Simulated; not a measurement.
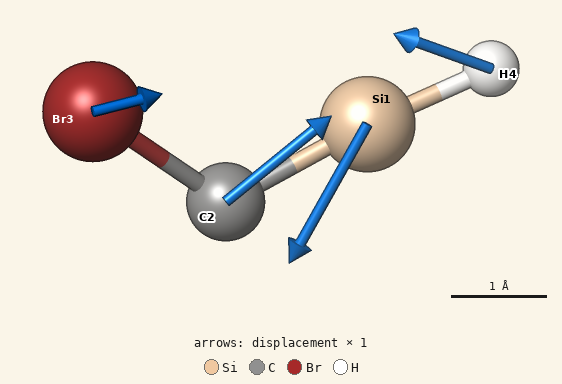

This is a relaxation of CHBrSi. The starting structure is drawn; blue arrows show the displacements, at their true length. The two geometries are superimposed by the best rigid fit.

A ball-and-stick model, seen at a tilt.

Computed with RKS PBE0-D4/def2-TZVP. Set-up: force threshold 0.005 eV/Å; at most 200 steps.

**Describe the change and its energy.**

Si1 moves most after the best rigid fit: 1.72 Å. Largest moves by element: Si 1.72 Å, C 1.45 Å, H 1.25 Å, Br 0.80 Å. Near-neighbour distances that change, for instance: C2–H4 3.177 → 1.079 Å, Si1–H4 1.458 → 2.732 Å, Si1–Br3 3.160 → 2.601 Å, C2–Br3 1.963 → 1.982 Å. New bonds form, among them: C2–H4 (3.18 → 1.08 Å). Bonds break, among them: Si1–H4 (1.46 → 2.73 Å). Bond angles that change, for instance: Si1–C2–Br3 117.9° → 89.4°. The energy falls by 70.3 kcal/mol in 28 accepted moves (29 points after the start). Largest force component: 1.8 eV/Å at the start, 0.0014 eV/Å at the end. The line search rejected the trial step at point 26 of the run, counted from 0.

Run time: a run of the PBE0-D4/def2-TZVP relaxation behind this (4 atoms in its input) needed 80 s on 2 threads of Intel Xeon Platinum 8259CL. The command was `dft run in.yaml --threads 2 --pin off --events-out ev --progress --plain --max-ram 4352MiB`. The host was shared, so the time is rough. The program was a development build.
